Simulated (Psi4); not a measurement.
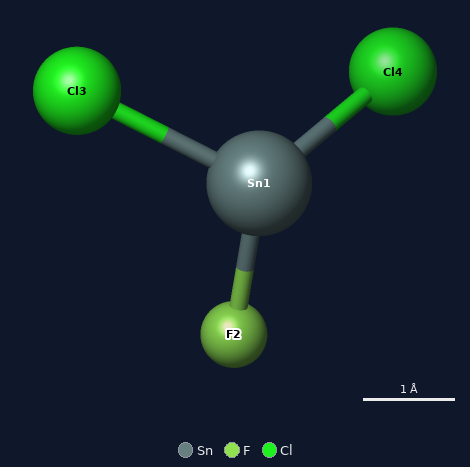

Figure 1. The structure as given in the input (ball-and-stick view, seen at a tilt; atoms are numbered from 1 in the order of the input). Sticks mark near contacts. Bond lengths as drawn: Cl–Sn 2.27 Å and F–Sn 1.89 Å.

**SnCl2F: geometry relaxation (part 1 of 4)**

- system: SnCl2F, multiplicity 2
- method: HF/def2-SVP, UHF, core potentials def2 (Psi4 1.11)

Log
```
Psi4 1.11 release

gradient() will perform analytic gradient computation.

   => Loading Basis Set <=

    Name: DEF2-SVP
    Role: ORBITAL
    Keyword: BASIS

    !!!  WARNING: ECP capability is in beta. Please check occupations closely.  !!!

         ---------------------------------------------------------
                                   SCF
                              UHF Reference
                        1 Threads,   1525 MiB Core
         ---------------------------------------------------------

  ==> Geometry <==

    Molecular point group: c1
    Full point group: C1

    Geometry (in Angstrom), charge = 0, multiplicity = 2:

       Center              X                  Y                   Z               Mass
    ------------   -----------------  -----------------  -----------------  -----------------
         SN           0.103017953789    -0.145328092101     0.288370862507   119.902201630000
         F            1.580417953789    -1.188928092101    -0.248329137493    18.998403162730
         CL          -1.766282046211    -0.901728092101    -0.755229137493    34.968852682000
         CL           0.554417953789     2.045971907899    -0.098629137493    34.968852682000

  Running in c1 symmetry.

  Rotational constants: A =      0.11196  B =      0.06157  C =      0.04390 [cm^-1]
  Rotational constants: A =   3356.37856  B =   1845.80047  C =   1316.01824 [MHz]
  Nuclear repulsion =  317.683969157272372

  Charge       = 0
  Multiplicity = 2
  Electrons    = 65
  Nalpha       = 33
  Nbeta        = 32

  ==> Algorithm <==

  SCF Algorithm Type is DF.
  DIIS enabled.
  MOM disabled.
  Fractional occupation disabled.
  Guess Type is SAD.
  Energy threshold   = 1.00e-08
  Density threshold  = 1.00e-08
  Integral threshold = 1.00e-12

  ==> Primary Basis <==

  Basis Set: DEF2-SVP
    Blend: DEF2-SVP
    Number of shells: 32
    Number of basis functions: 76
    Number of Cartesian functions: 81
    Spherical Harmonics?: true
    Max angular momentum: 2

  Core potential: DEF2-SVP
    Number of shells: 4
    Number of ECP primitives: 18
    Number of ECP core electrons: 28
    Max angular momentum: 3

   => Loading Basis Set <=

    Name: (DEF2-SVP AUX)
    Role: JKFIT
    Keyword: DF_BASIS_SCF

  ==> Integral Setup <==

  DFHelper Memory: AOs need 0.026 GiB; user supplied 1.118 GiB.
  SCF_SUBTYPE=INCORE selected. In-core MEM_DF algorithm will be used.
  Using in-core AOs.

  ==> MemDFJK: Density-Fitted J/K Matrices <==

    J tasked:                   Yes
    K tasked:                   Yes
    wK tasked:                   No
    Memory [MiB]:              1144
    Algorithm:                 Core
    Schwarz Cutoff:           1E-12
    Mask sparsity (%):       6.0596
    Fitting Condition:        1E-10

   => Auxiliary Basis Set <=

  Basis Set: (DEF2-SVP AUX)
    Blend: DEF2-UNIVERSAL-JKFIT
    Number of shells: 147
    Number of basis functions: 551
    Number of Cartesian functions: 712
    Spherical Harmonics?: true
    Max angular momentum: 5

  Minimum eigenvalue in the overlap matrix is 2.8153688531E-02.
  Reciprocal condition number of the overlap matrix is 8.4274642215E-03.
    Using symmetric orthogonalization.

  ==> Pre-Iterations <==

  SCF Guess: Superposition of Atomic Densities via on-the-fly atomic UHF (no occupation information).

   -------------------------
    Irrep   Nso     Nmo
   -------------------------
     A         76      76
   -------------------------
    Total      76      76
   -------------------------

  ==> Iterations <==

                           Total Energy        Delta E     RMS |[F,P]|

   @DF-UHF iter SAD: -1229.54585454409016   -1.22955e+03   0.00000e+00
   @DF-UHF iter   1: -1231.41922269328711   -1.87337e+00   5.66305e-03 ADIIS/DIIS
   @DF-UHF iter   2: -1231.47743133042559   -5.82086e-02   3.83801e-03 ADIIS/DIIS
   @DF-UHF iter   3: -1231.50568163366347   -2.82503e-02   4.58844e-04 ADIIS/DIIS
   @DF-UHF iter   4: -1231.50712092290564   -1.43929e-03   1.97818e-04 ADIIS/DIIS
   @DF-UHF iter   5: -1231.50754744659389   -4.26524e-04   6.51564e-05 DIIS
   @DF-UHF iter   6: -1231.50759922320663   -5.17766e-05   1.87685e-05 DIIS
   @DF-UHF iter   7: -1231.50760292019868   -3.69699e-06   5.42370e-06 DIIS
   @DF-UHF iter   8: -1231.50760315392472   -2.33726e-07   2.13564e-06 DIIS
   @DF-UHF iter   9: -1231.50760320154109   -4.76164e-08   8.62237e-07 DIIS
   @DF-UHF iter  10: -1231.50760321057624   -9.03515e-09   3.62448e-07 DIIS
   @DF-UHF iter  11: -1231.50760321231132   -1.73509e-09   1.13699e-07 DIIS
   @DF-UHF iter  12: -1231.50760321248276   -1.71440e-10   3.82169e-08 DIIS
   @DF-UHF iter  13: -1231.50760321250118   -1.84173e-11   1.58732e-08 DIIS
   @DF-UHF iter  14: -1231.50760321250505   -3.86535e-12   5.63103e-09 DIIS
  Energy and wave function converged.

  ==> Post-Iterations <==

   @Spin Contamination Metric:   8.256151998E-03
   @S^2 Expected:                7.500000000E-01
   @S^2 Observed:                7.582561520E-01
   @S   Expected:                5.000000000E-01
   @S   Observed:                5.000000000E-01

    Orbital Energies [Eh]
    ---------------------

    Alpha Occupied:

       1A   -104.811334     2A   -104.811305     3A    -26.260689
       4A    -10.574919     5A    -10.574913     6A     -8.051952
       7A     -8.051945     8A     -8.046267     9A     -8.046258
      10A     -8.045989    11A     -8.045982    12A     -5.957283
      13A     -4.148298    14A     -4.145202    15A     -4.143738
      16A     -1.543903    17A     -1.421449    18A     -1.416884
      19A     -1.411271    20A     -1.410873    21A     -1.392322
      22A     -1.113959    23A     -1.096975    24A     -0.720044
      25A     -0.636936    26A     -0.633591    27A     -0.606474
      28A     -0.544599    29A     -0.509433    30A     -0.494844
      31A     -0.487396    32A     -0.479377    33A     -0.374452

    Alpha Virtual:

      34A      0.090362    35A      0.103122    36A      0.117144
      37A      0.233515    38A      0.312665    39A      0.328844
      40A      0.376489    41A      0.463757    42A      0.471101
      43A      0.501618    44A      0.606836    45A      0.668971
      46A      0.772607    47A      0.821496    48A      1.004037
      49A      1.011498    50A      1.015027    51A      1.017460
      52A      1.019709    53A      1.042824    54A      1.050217
      55A      1.056412    56A      1.094452    57A      1.137527
      58A      1.172930    59A      1.197446    60A      1.206721
      61A      1.289191    62A      1.496819    63A      1.498752
      64A      1.564454    65A      1.587513    66A      1.648411
      67A      1.997105    68A      3.479865    69A      3.482376
      70A      3.493040    71A      3.501980    72A      3.597510
      73A     14.962215    74A     15.655441    75A     15.705276
      76A     52.310501

    Beta Occupied:

       1A   -104.809394     2A   -104.809365     3A    -26.255946
       4A    -10.572842     5A    -10.572835     6A     -8.046026
       7A     -8.046015     8A     -8.044954     9A     -8.044946
      10A     -8.043466    11A     -8.043459    12A     -5.950247
      13A     -4.144051    14A     -4.142563    15A     -4.137625
      16A     -1.531729    17A     -1.417544    18A     -1.409963
      19A     -1.406061    20A     -1.405702    21A     -1.385765
      22A     -1.097664    23A     -1.080831    24A     -0.685809
      25A     -0.629616    26A     -0.621933    27A     -0.574715
      28A     -0.513862    29A     -0.494573    30A     -0.490596
      31A     -0.480274    32A     -0.476273

    Beta Virtual:

      33A     -0.026780    34A      0.101131    35A      0.134085
      36A      0.152463    37A      0.250367    38A      0.339747
      39A      0.347477    40A      0.389009    41A      0.487963
      42A      0.498787    43A      0.548074    44A      0.618122
      45A      0.680815    46A      0.778095    47A      0.827530
      48A      1.013260    49A      1.017568    50A      1.020828
      51A      1.025829    52A      1.026674    53A      1.053616
      54A      1.063611    55A      1.065600    56A      1.110322
      57A      1.149155    58A      1.181377    59A      1.203288
      60A      1.211045    61A      1.296303    62A      1.507113
      63A      1.507925    64A      1.570762    65A      1.596009
      66A      1.651585    67A      2.008780    68A      3.482361
      69A      3.484669    70A      3.501946    71A      3.509187
      72A      3.606779    73A     14.976739    74A     15.659366
      75A     15.709528    76A     52.313622

    Final Occupation by Irrep:
              A
    DOCC [    32 ]
    SOCC [     1 ]
    NA   [    33 ]
    NB   [    32 ]

  @DF-UHF Final Energy: -1231.50760321250505

   => Energetics <=

    Nuclear Repulsion Energy =            317.6839691572723723
    One-Electron Energy =               -2419.0056462390602974
    Two-Electron Energy =                 869.8140738692831064
    Total Energy =                      -1231.5076032125048187

  UHF NO Occupations:
  HONO-2 :   31  A 1.9990759
  HONO-1 :   32  A 1.9975985
  HONO-0 :   33  A 1.0000000
  LUNO+0 :   34  A 0.0024015
  LUNO+1 :   35  A 0.0009241
  LUNO+2 :   36  A 0.0004995
  LUNO+3 :   37  A 0.0000690

Computation Completed

Properties will be evaluated at   0.000000,   0.000000,   0.000000 [a0]

Properties computed using the SCF density matrix

 Multipole Moments:

 ------------------------------------------------------------------------------------
     Multipole            Electronic (a.u.)      Nuclear  (a.u.)        Total (a.u.)
 ------------------------------------------------------------------------------------

 L = 1.  Multiply by 2.5417464519 to convert [e a0] to [Debye]
 Dipole X            :          7.3806019           -7.7696713           -0.3890694
 Dipole Y            :        -10.3555211           10.4966236            0.1411025
 Dipole Z            :         20.4074503          -19.6652345            0.7422158
 Magnitude           :                                                    0.8498054

 ------------------------------------------------------------------------------------

	total time  =          2 seconds =       0.03 minutes

         ------------------------------------------------------------
                                   SCF GRAD
         ------------------------------------------------------------

  ==> Geometry <==

    Molecular point group: c1
    Full point group: C1

    Geometry (in Angstrom), charge = 0, multiplicity = 2:

       Center              X                  Y                   Z               Mass
    ------------   -----------------  -----------------  -----------------  -----------------
         SN           0.103017953789    -0.145328092101     0.288370862507   119.902201630000
         F            1.580417953789    -1.188928092101    -0.248329137493    18.998403162730
         CL          -1.766282046211    -0.901728092101    -0.755229137493    34.968852682000
         CL           0.554417953789     2.045971907899    -0.098629137493    34.968852682000

  Nuclear repulsion =  317.683969157272372

  ==> Basis Set <==

  Basis Set: DEF2-SVP
    Blend: DEF2-SVP
    Number of shells: 32
    Number of basis functions: 76
    Number of Cartesian functions: 81
    Spherical Harmonics?: true
    Max angular momentum: 2

  Core potential: DEF2-SVP
    Number of shells: 4
    Number of ECP primitives: 18
    Number of ECP core electrons: 28
    Max angular momentum: 3

  ==> DFJKGrad: Density-Fitted SCF Gradients <==

    Gradient:                    1
    J tasked:                  Yes
    K tasked:                  Yes
    wK tasked:                  No
    Integrals threads:           1
    Memory [MiB]:             1144
    Schwarz Cutoff:          1E-12
    Fitting Condition:       1E-10

   => Auxiliary Basis Set <=

  Basis Set: (DEF2-SVP AUX)
    Blend: DEF2-UNIVERSAL-JKFIT
    Number of shells: 147
    Number of basis functions: 551
    Number of Cartesian functions: 712
    Spherical Harmonics?: true
    Max angular momentum: 5

  -Total Gradient:
     Atom            X                  Y                   Z
    ------   -----------------  -----------------  -----------------
       1       -0.000998731319     0.008763935897    -0.035732731918
       2       -0.012554402285     0.007604465094     0.010232238520
       3        0.019089597625     0.007461451260     0.016231905436
       4       -0.005536464037    -0.023829852245     0.009268587963

	total time  =          2 seconds =       0.03 minutes

    			-----------------------------------------

    			 OPTKING 3.0: for geometry optimizations

    			        with contributions from

    			-----------------------------------------

	                            ===> Fragment 1 <==

	 Z (Atomic Numbers)          Masses                          Geom
	      50.000000            119.902202         0.19467572 -0.27463029  0.54494195
	       9.000000            18.998403          2.98655710 -2.24674848 -0.46927406
	      17.000000            34.968853         -3.33778933 -1.70401913 -1.42717623
	      17.000000            34.968853          1.04769809  3.86632657 -0.18638206

	 - Coordinate -           - BOHR/RAD -       - ANG/DEG -
	 R(1,2)           =         3.565457           1.886759
	 R(1,3)           =         4.290771           2.270578
	 R(1,4)           =         4.290688           2.270534
	 B(2,1,3)         =         1.906727         109.247437
	 B(2,1,4)         =         1.906738         109.248030
	 B(3,1,4)         =         1.989787         114.006419
	 O(2,1,3,4)       =         0.920627          52.748017
	 O(3,1,2,4)       =        -0.879126         -50.370187
	 O(4,1,2,3)       =         0.879121          50.369937

	        --- Internal Coordinate Step in ANG or DEG, aJ/ANG or AJ/DEG ---
	-------------------------------------------------------------------------------
	           Coordinate      Previous         Force          Change          New
	           ----------      --------        ------          ------        ------
	               R(1,2)       1.88676        0.13962        0.04171       1.92847
	               R(1,3)       2.27058        0.21142        0.08003       2.35061
	               R(1,4)       2.27053        0.21156        0.08007       2.35061
	             B(2,1,3)     109.24744       -0.00021       -2.42205     106.82539
	             B(2,1,4)     109.24803       -0.00021       -2.42229     106.82574
	             B(3,1,4)     114.00642       -0.00020       -2.46234     111.54408
	           O(2,1,3,4)      52.74802        0.00057        6.28088      59.02890
	           O(3,1,2,4)     -50.37019       -0.00054       -6.05791     -56.42810
	           O(4,1,2,3)      50.36994        0.00054        6.05800      56.42793
	-------------------------------------------------------------------------------

	                                 ==> Convergence Check <==

	Measures of convergence in internal coordinates in au.

	Criteria marked as inactive (o), active & met (*), and active & unmet ( ).
```

The Psi4 run behind this (4 atoms in its input) took 15 s on one thread of AMD EPYC 7R43 (Zen 3). The command was `psi4 -i job.dat -o job.out -n 1`. The host was shared with other jobs, which can slow a run.
